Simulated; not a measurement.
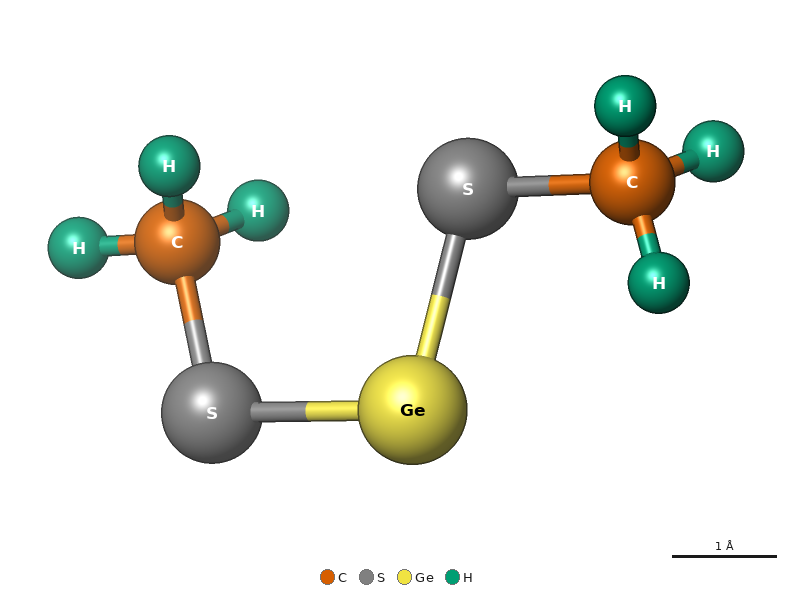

The picture shows the input geometry.

Input:

```yaml
crystal:
  periodic: [false, false, false]
  atoms:
    - {symbol: C, position_ang: [-0.946413, -1.120934, 1.993706]}
    - {symbol: S, position_ang: [0.764081, -1.671929, 1.778460]}
    - {symbol: Ge, position_ang: [1.638715, -0.679581, -0.008756]}
    - {symbol: S, position_ang: [-0.122057, 0.528867, -0.625903]}
    - {symbol: C, position_ang: [0.553826, 1.356805, -2.092262]}
    - {symbol: H, position_ang: [-0.987499, -0.043561, 2.151205]}
    - {symbol: H, position_ang: [-1.338181, -1.630997, 2.873800]}
    - {symbol: H, position_ang: [-1.548865, -1.383777, 1.124738]}
    - {symbol: H, position_ang: [1.589813, 1.064203, -2.271306]}
    - {symbol: H, position_ang: [-0.047339, 1.088684, -2.960528]}
    - {symbol: H, position_ang: [0.509120, 2.435120, -1.942455]}
basis:
  gaussian: {orbitals: def2-SVP}
hamiltonian: {xc: {name: PBE}, dispersion: d4}
md: {timestep: 1 fs, n_steps: 50, ensemble: nve, temperature: 700, initial_velocities: maxwell_boltzmann, seed: 325}
```

Command:

```sh
dft run in.yaml --threads 2 --pin off --events-out ev --progress --plain --max-ram 32768MiB --backend cpu
```

Output (its end):

```
mean field -80325.49988383 eV, -2951.9076741513 hartree, gradient 1.7e-5 eV, S^2 0.000000; 1 other end points of the search recorded, 0 dependent functions left out
the calculation of the forces begins
reference -80325.49992336 eV, -2951.9076756040 hartree; 41, 41 occupied and 85, 85 virtual orbitals, 1425 factors
md step    50: t =    50.00 fs  T =   340.1 K  F+E_penalty+E_count = -80325.80140420 eV  E_kin = 0.395606 eV  conserved = -80325.40579854 eV  (32 SCF iters, 3 dispersion substeps)
Total energy: -80325.80144373 eV, -2951.9187562733 hartree
Atom 0 at    -1.062598    -1.438697     2.211824 Å, force    -0.824700    -0.781253    -0.825427 eV/Å
Atom 1 at     0.703836    -1.673959     1.872792 Å, force     0.927659     0.234629    -0.917687 eV/Å
Atom 2 at     1.670908    -0.689809    -0.014986 Å, force    -0.629224     0.032033     0.301587 eV/Å
Atom 3 at    -0.030301     0.707616    -0.700181 Å, force    -0.120568    -0.538070     0.566242 eV/Å
Atom 4 at     0.441890     1.375263    -2.310734 Å, force     2.090381    -0.251731    -1.523323 eV/Å
Atom 5 at    -1.277760    -0.380432     2.466882 Å, force    -0.142491    -0.176189     0.059165 eV/Å
Atom 6 at    -1.132961    -2.124340     3.105433 Å, force    -0.608474     0.574643    -0.463534 eV/Å
Atom 7 at    -1.762060    -1.801264     1.335244 Å, force     1.125534     0.564371     1.412683 eV/Å
Atom 8 at     1.245343     0.759777    -2.911795 Å, force    -1.066524     0.571639     1.147234 eV/Å
Atom 9 at    -0.434335     1.363733    -2.999551 Å, force     0.035415     0.365453     0.356073 eV/Å
Atom 10 at     0.935216     2.394981    -2.205454 Å, force    -0.787006    -0.595526    -0.113014 eV/Å
Dipole moment:    -0.123662     0.137811    -0.265694 e Å
```

Self-consistency was reached.

Run time: the run behind this (11 atoms in its input) took 1.7 min (wall time) on 2 threads of AMD EPYC 7R13. The host was shared, and the program was a development build.
